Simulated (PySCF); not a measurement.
Run report: CH₅FSSi, excited-state calculation

CH₅FSSi, SMILES F[SiH2]CS, computed with TDDFT (BLYP)/aug-cc-pVDZ, RKS (PySCF 2.14.0).

The geometry comes from this level: PBE0-D4/def2-TZVP.

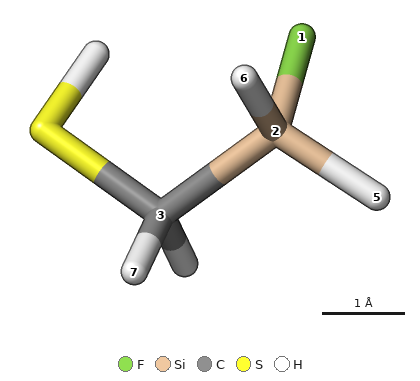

*The structure as given in the input (stick view, seen at a tilt; atoms are numbered from 1 in the order of the input).*

Bond lengths as drawn: C–H 1.09 Å, C–S 1.81 Å, C–Si 1.86 Å, F–Si 1.60 Å, H–S 1.34 Å and H–Si 1.48 to 1.49 Å.

### Input (run.py)
```python
# F[SiH2]CS
from pyscf import gto, dft, tdscf

mol = gto.M(
    atom='mol.xyz',
    basis='aug-cc-pvdz',
    verbose=3,
    charge=0,
    spin=0,
    max_memory=1860,
)

mf = dft.RKS(mol)
mf.xc = 'blyp'
mf.grids.level = 2
mf.conv_tol = 1e-10
mf.kernel()
if not mf.converged:
    mf = mf.newton().run(mf.mo_coeff, mf.mo_occ)

energy = mf.e_tot
print(f'total energy: {energy:.8f} hartree')

td = tdscf.TDDFT(mf)
td.nstates = 3
td.kernel()
td.analyze()
roots = td.e * 27.211386
osc = td.oscillator_strength()
print('state   eV      nm      f')
for i, (w, f) in enumerate(zip(roots, osc), 1):
    print('%3d %9.4f %8.1f %9.5f' % (i, w, 1239.842 / w, f))
```

### File mol.xyz
```
9

F     -1.203900     1.022400    -1.148300
Si     0.301800     0.797000    -0.644100
C      0.354600    -0.800100     0.313200
S     -0.845400    -0.782700     1.674000
H      1.162300     0.735300    -1.853000
H      0.674300     1.938000     0.222400
H      1.336700    -0.892800     0.786300
H      0.215400    -1.677900    -0.321900
H     -1.907300    -0.385700     0.954300
```

Run as:
```bash
OMP_NUM_THREADS=1 python run.py
```

### What the program printed
```
converged SCF energy = -828.658746465351
total energy: -828.65874647 hartree
Excitation energies (eV)
[4.76179254 4.86378705 5.46867494]

** Singlet excitation energies and oscillator strengths **
state   eV      nm      f
  1    4.7618    260.4   0.02510
  2    4.8638    254.9   0.00139
  3    5.4687    226.7   0.02858
```

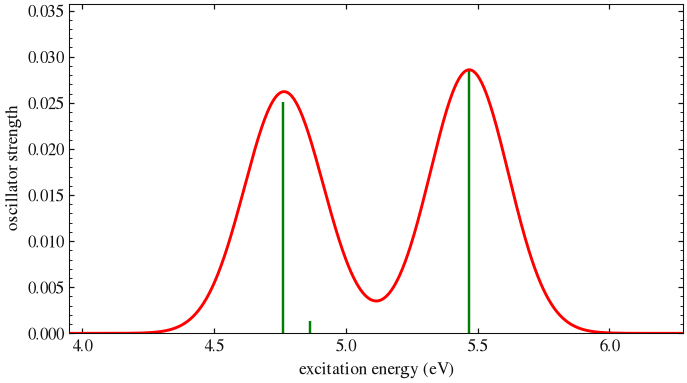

*Computed excitations as sticks (degenerate states added up, dark ones marked on the axis), with a Gaussian envelope of 0.35 eV full width at half maximum, scaled to the tallest.*

Of the 3 states the lowest lies at 4.76 eV (f = 0.025); the strongest line is at 5.47 eV, or 227 nm (f = 0.029).

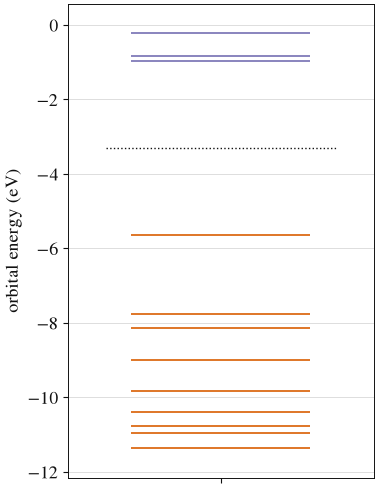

*Orbital energies near the frontier; the dotted line parts filled from empty levels, and levels within 0.02 eV of each other stand side by side.*

Highest filled −5.65 eV, lowest empty −0.98 eV, 4.67 eV apart.

### Results in brief

```json
{"quantity": "outcome", "value": "converged"}
{"quantity": "total energy", "value": "−828.658746 hartree"}
{"quantity": "basis functions", "value": "145"}
{"quantity": "HOMO", "value": "−5.65 eV"}
{"quantity": "LUMO", "value": "−0.98 eV"}
{"quantity": "dipole moment", "value": "1.62 D"}
{"quantity": "lowest excitation", "value": "4.76 eV"}
{"quantity": "hardware", "value": "1 thread of Arm Neoverse V2, 24 GiB of memory available, shared host"}
{"quantity": "wall time", "value": "78 s"}
{"quantity": "peak memory", "value": "1 GiB"}
```
